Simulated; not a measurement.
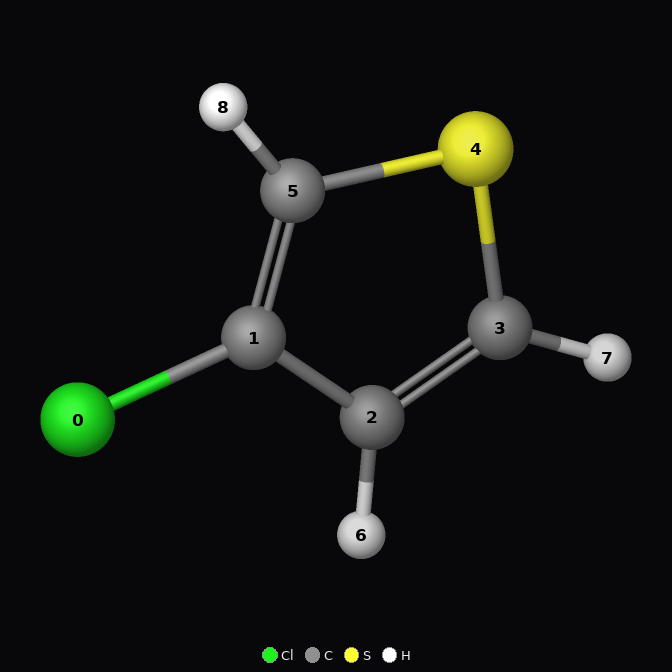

The structure as it stands in the input. Atoms are numbered from 0, in the order of the input.

The calculation was set up as follows.

```yaml
crystal:
  periodic: [false, false, false]
  atoms:
    - {symbol: Cl, position_ang: [0.420050, 0.262629, 2.564066]}
    - {symbol: C, position_ang: [0.069751, 0.197943, 0.884276]}
    - {symbol: C, position_ang: [0.602120, -0.797067, 0.028340]}
    - {symbol: C, position_ang: [0.175849, -0.631075, -1.253822]}
    - {symbol: S, position_ang: [-0.856969, 0.716153, -1.408703]}
    - {symbol: C, position_ang: [-0.740208, 1.090359, 0.248971]}
    - {symbol: H, position_ang: [1.262989, -1.584562, 0.361414]}
    - {symbol: H, position_ang: [0.416470, -1.233147, -2.116392]}
    - {symbol: H, position_ang: [-1.261551, 1.932467, 0.674751]}
basis:
  gaussian: {orbitals: "6-31G*"}
hamiltonian: {xc: {name: PBE}, dispersion: d3bj}
md: {timestep: 0.5 fs, n_steps: 30, ensemble: nvt_nose_hoover, temperature: 1500, initial_velocities: maxwell_boltzmann, seed: 40}
```

It was started with:

```sh
dft run in.yaml --threads 4 --pin off --events-out ev --progress --plain --max-ram 10444MiB
```

Result (its end):

```
mean field -27537.59667903 eV, -1011.9880123010 hartree, gradient 1.9e-5 eV, S^2 0.000000; 0 other end points of the search recorded, 0 dependent functions left out
the calculation of the forces begins
reference -27537.59670703 eV, -1011.9880133297 hartree; 30, 30 occupied and 74, 74 virtual orbitals, 1217 factors
1217 factors; their error is unknown
mean field -27537.59667903 eV, -1011.9880123010 hartree, gradient 1.9e-5 eV, S^2 0.000000; 1 other end points of the search recorded, 0 dependent functions left out
the calculation of the forces begins
reference -27537.59670703 eV, -1011.9880133297 hartree; 30, 30 occupied and 74, 74 virtual orbitals, 1217 factors
md step    30: t =    15.00 fs  T =   708.6 K  F+E_penalty+E_count = -27537.87675804 eV  E_kin = 0.641152 eV  conserved = -27537.24050488 eV  (55 SCF iters, 3 dispersion substeps)
Total energy: -27537.87678604 eV, -1011.9983060436 hartree
Atom 0 at     0.385004     0.263812     2.678276 Å, force     0.340000    -0.183417    -1.305975 eV/Å
Atom 1 at     0.223809     0.225613     0.880066 Å, force    -0.642233    -0.567795     0.288271 eV/Å
Atom 2 at     0.639996    -0.821904    -0.034475 Å, force     0.367593    -0.840020     0.642713 eV/Å
Atom 3 at     0.252788    -0.621358    -1.337762 Å, force    -1.514481     0.241256     0.166634 eV/Å
Atom 4 at    -0.957680     0.707543    -1.487206 Å, force     1.935810    -0.102743     2.032694 eV/Å
Atom 5 at    -0.626482     1.105473     0.281909 Å, force    -1.779886     3.335880    -0.984535 eV/Å
Atom 6 at     1.035610    -1.817025     0.292119 Å, force     0.216366     0.969512    -0.168861 eV/Å
Atom 7 at     0.294514    -1.350870    -2.150350 Å, force     0.162965     0.058240     0.069935 eV/Å
Atom 8 at    -1.035457     2.185278     0.664595 Å, force     0.913865    -2.910914    -0.740876 eV/Å
Dipole moment:    -0.058239    -0.116645    -0.258435 e Å
```

The run converged.

Run time: the calculation behind this (9 atoms in its input) needed 22 s of wall time on 4 threads of Intel Xeon Platinum 8581C. The host was shared, so the time is rough. The program was a development build.
